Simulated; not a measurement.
# AlCu$_{3}$: single-point calculation

System: AlCu$_{3}$ (P6/mmm, 4 atoms in the cell).
Method: DFT, PBE, plane waves, PAW.

The structure was made by a generator, so it may or may not be a known phase.

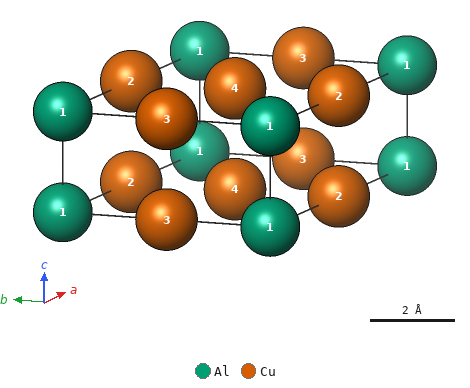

**Figure 1.** The structure as given in the input (spheres-only view of the cell of the calculation, seen at an oblique angle; atoms are numbered from 1 in the order of the input). An atom can appear more than once, as a periodic image.

### The input
```yaml
crystal:
  lattice:
    - [5.0277438066, 0.0, 0.0]
    - [-2.5138719033, 4.3541538602, 0.0]
    - [0.0, 0.0, 2.5948456661]
  atoms:
    - { symbol: Al, position: [0.0, 0.0, 0.0] }
    - { symbol: Cu, position: [0.5, 0.0, 0.0] }
    - { symbol: Cu, position: [0.0, 0.5, 0.0] }
    - { symbol: Cu, position: [0.5, 0.5, 0.0] }
basis:
  ecutwfc: 420
kpoints:
  mp_grid: { grid: [12, 12, 18], kspacing: 0.3 }
hamiltonian:
  xc: pbe
scf:
  occupations: { method: gaussian, width: 0.1 }
  max_iter: 50
output:
  forces: true
  eigenvalues: true
  stress: true
```

Launch command:
```bash
dft run input.yaml --threads 1 --pin off --max-ram 2560MiB --backend cpu --events-out ev --progress --plain --runs-dir out
```

### The program's output
```
Error: invalid value for `kpoints.mp_grid.kspacing`: mutually exclusive with `grid` — set one or the other
```

### What the run reported

- outcome: refused by the program
- space group (tolerance 0.01 Å): P6/mmm (191)
- hardware: 1 thread of Intel Xeon @ 2.50GHz (Skylake/Cascade Lake), 32 GiB of memory available, shared host

### Diagnosis

A setting was made wrong on purpose: a mesh with a zero or a mesh and a spacing (`kpoints.mp_grid.kspacing`). The program refused the input: “invalid value for `kpoints.mp_grid.kspacing`: mutually exclusive with `grid` — set one or the other”

Timing: the run behind this (4 atoms in its input) lasted 0.11 s of wall time on one thread of Intel Xeon Platinum 8259CL (Skylake/Cascade Lake). The machine was shared, and the program was a development build.
